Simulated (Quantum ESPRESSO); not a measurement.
# Band gap under strain: honeycomb BP monolayer

Runs of a honeycomb BP monolayer, by PBE in Quantum ESPRESSO; each point is a run of its own.

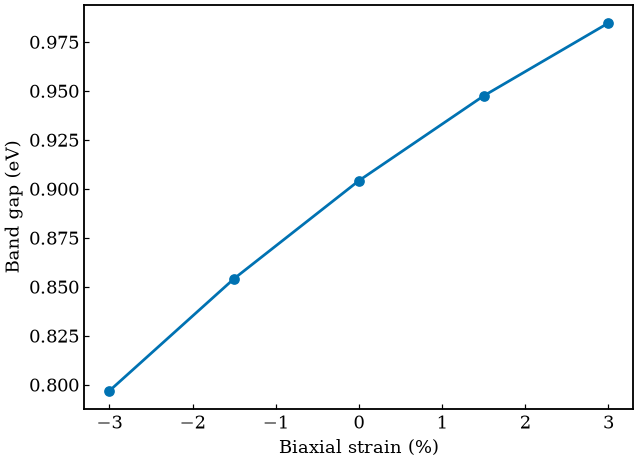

The gap is 0.90 eV in the starting cell, from which the strain counts, 0.80 eV at −3 % and 0.98 eV at +3 %. The gaps are taken between the mesh's k-points, so a finer mesh can make them a little smaller.

| Biaxial strain (%) | Band gap (eV) |
| --- | --- |
| −3 | 0.797 |
| −1.5 | 0.854 |
| 0 | 0.904 |
| 1.5 | 0.947 |
| 3 | 0.985 |

Unless a measurement is named, the values are calculated.

Cost of the run (Quantum ESPRESSO, whole script of 5 runs, PBE, BP, k-mesh 12×12×1, cutoff 40 Ry): 80 s of wall time on 2 MPI ranks of Arm Neoverse V1, shared host.

[This study's Quantum ESPRESSO runs used version 7.5.]
